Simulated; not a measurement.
**C$_{2}$H$_{7}$GaO: a changed input and its effect**

System: C$_{2}$H$_{7}$GaO.
Method of the first run: RKS PBE-D4/def2-SVP.

The geometry comes from this level: PBE0-D4/def2-TZVP. Text and figures count atoms from 1; the logs count them from 0 in places.

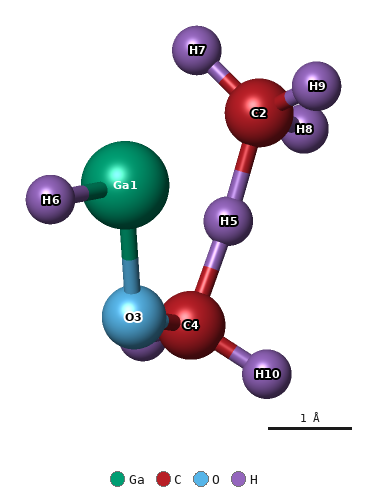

Fig. 1: The structure (ball-and-stick view, seen at a tilt; atoms are numbered from 1 in the order of the input). Sticks mark near contacts. Bond lengths as drawn: C–H 1.08 to 1.37 Å, C–O 1.32 Å, Ga–H 1.62 Å and Ga–O 1.85 Å.

Input, the first run:
```yaml
crystal:
  periodic: [false, false, false]
  atoms:
    - {symbol: Ga, position_ang: [-0.590844, -0.562329, 1.686479]}
    - {symbol: C, position_ang: [1.476428, -0.127767, -0.165964]}
    - {symbol: O, position_ang: [-1.621521, 0.097937, 0.297935]}
    - {symbol: C, position_ang: [-1.076791, 0.460740, -0.848854]}
    - {symbol: H, position_ang: [0.216364, 0.192737, -0.585152]}
    - {symbol: H, position_ang: [-1.520798, -0.927195, 2.961096]}
    - {symbol: H, position_ang: [1.938468, 0.487203, 0.598747]}
    - {symbol: H, position_ang: [1.820731, 0.195684, -1.151264]}
    - {symbol: H, position_ang: [1.727777, -1.172769, -0.020979]}
    - {symbol: H, position_ang: [-1.296285, -0.179509, -1.710077]}
    - {symbol: H, position_ang: [-1.073529, 1.535169, -1.061867]}
basis:
  gaussian: {orbitals: def2-SVP}
hamiltonian: {xc: pbe, dispersion: d4}
```

Launched with:
```bash
dft run in.yaml --threads 4 --pin off --events-out ev --progress --plain --max-ram 9574MiB
```

Hardware: 4 threads of Arm Neoverse V1, 23 GiB of memory available, shared host.

Output (the first run):
```
Functional definition: PBE
  parameter kappa = 0.804
  parameter beta = 0.06672455060314922
  exchange = pbe_x(kappa = kappa, mu = beta*pi^2/3)
  correlation = pbe_c(beta = beta)
1220 factors; their error is unknown
mean field evaluation 1: about -56566.1548 eV, gradient 8.8e1 eV
mean field evaluation 2: about -56353.9567 eV, gradient 2.6e2 eV
mean field evaluation 4: about -56576.3085 eV, gradient 7.3e1 eV
mean field evaluation 8: about -56587.4523 eV, gradient 9.6e-1 eV
mean field evaluation 16: about -56587.4023 eV, gradient 2.8e-3 eV
mean field -56587.40226459 eV, -2079.5486769048 hartree, gradient 6.8e-5 eV, S^2 0.000000; 0 other end points of the search recorded, 0 dependent functions left out
reference -56587.40230366 eV, -2079.5486783406 hartree; 29, 29 occupied and 80, 80 virtual orbitals, 1220 factors
Total energy: -56587.60097051 eV, -2079.5559792126 hartree
```

For the second run the input was changed thus:
```diff
-    - {symbol: Ga, position_ang: [-0.590844, -0.562329, 1.686479]}
-    - {symbol: C, position_ang: [1.476428, -0.127767, -0.165964]}
-    - {symbol: O, position_ang: [-1.621521, 0.097937, 0.297935]}
-    - {symbol: C, position_ang: [-1.076791, 0.460740, -0.848854]}
-    - {symbol: H, position_ang: [0.216364, 0.192737, -0.585152]}
-    - {symbol: H, position_ang: [-1.520798, -0.927195, 2.961096]}
-    - {symbol: H, position_ang: [1.938468, 0.487203, 0.598747]}
-    - {symbol: H, position_ang: [1.820731, 0.195684, -1.151264]}
-    - {symbol: H, position_ang: [1.727777, -1.172769, -0.020979]}
-    - {symbol: H, position_ang: [-1.296285, -0.179509, -1.710077]}
-    - {symbol: H, position_ang: [-1.073529, 1.535169, -1.061867]}
+    - {symbol: Ga, position_ang: [-0.179148, -0.282335, 1.284334]}
+    - {symbol: C, position_ang: [1.637983, -0.339432, 0.547494]}
+    - {symbol: O, position_ang: [-1.509042, 0.154346, 0.168769]}
+    - {symbol: C, position_ang: [-1.334015, 0.455368, -1.186579]}
+    - {symbol: H, position_ang: [-0.287897, 0.391082, -1.517958]}
+    - {symbol: H, position_ang: [-0.697663, -0.564355, 2.727301]}
+    - {symbol: H, position_ang: [2.375247, -0.551090, 1.322624]}
+    - {symbol: H, position_ang: [1.890795, 0.613179, 0.075952]}
+    - {symbol: H, position_ang: [1.710727, -1.114705, -0.219510]}
+    - {symbol: H, position_ang: [-1.920372, -0.234317, -1.805338]}
+    - {symbol: H, position_ang: [-1.686613, 1.472160, -1.396989]}
```

How does the second run compare with the first run?

With the same method and basis, the second run lies 65.1 kcal/mol lower.

Output (the second run):
```
Functional definition: PBE
  parameter kappa = 0.804
  parameter beta = 0.06672455060314922
  exchange = pbe_x(kappa = kappa, mu = beta*pi^2/3)
  correlation = pbe_c(beta = beta)
1220 factors; their error is unknown
mean field evaluation 1: about -56575.5813 eV, gradient 8.3e1 eV
mean field evaluation 2: about -56508.0174 eV, gradient 1.8e2 eV
mean field evaluation 4: about -56590.0169 eV, gradient 9.9e0 eV
mean field evaluation 8: about -56590.2814 eV, gradient 2.3e-1 eV
mean field evaluation 16: about -56590.2335 eV, gradient 1.2e-4 eV
mean field -56590.23349924 eV, -2079.6527228593 hartree, gradient 1.1e-5 eV, S^2 0.000000; 0 other end points of the search recorded, 0 dependent functions left out
reference -56590.23353869 eV, -2079.6527243090 hartree; 29, 29 occupied and 80, 80 virtual orbitals, 1220 factors
Total energy: -56590.42414906 eV, -2079.6597291108 hartree
```

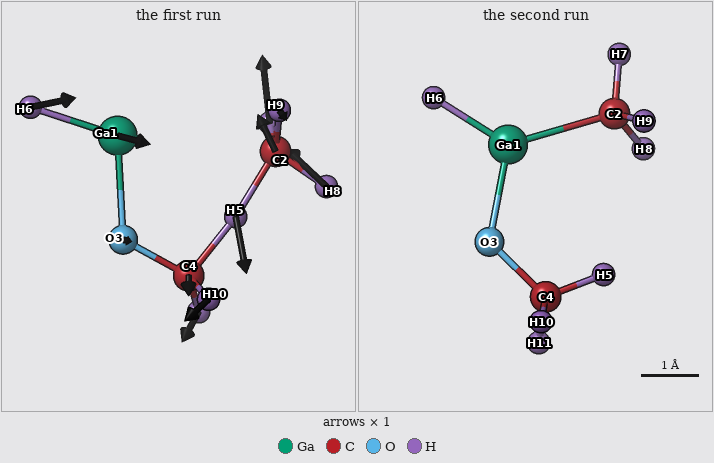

Fig. 2: The two input geometries at one scale (ball-and-stick view, seen on its broad side). The black arrows on the first give the shifts of the atoms after the best rigid fit, at true length. The largest move after the best rigid fit is that of H7, 1.33 Å. Largest moves by element: H 1.33 Å, C 0.75 Å, Ga 0.64 Å, O 0.17 Å. Among the contacts that change: C2–H5 1.366 → 2.917 Å, Ga1–C2 2.810 → 1.962 Å, C4–H5 1.347 → 1.099 Å, O3–C4 1.320 → 1.399 Å.

The two runs side by side:

| quantity | the first run | the second run |
| --- | --- | --- |
| outcome | converged | converged |
| total energy (hartree) | −2079.555979 | −2079.659729 |
| basis functions | 109 | 109 |
| wall time (shared host) | 1 s | 0.95 s |
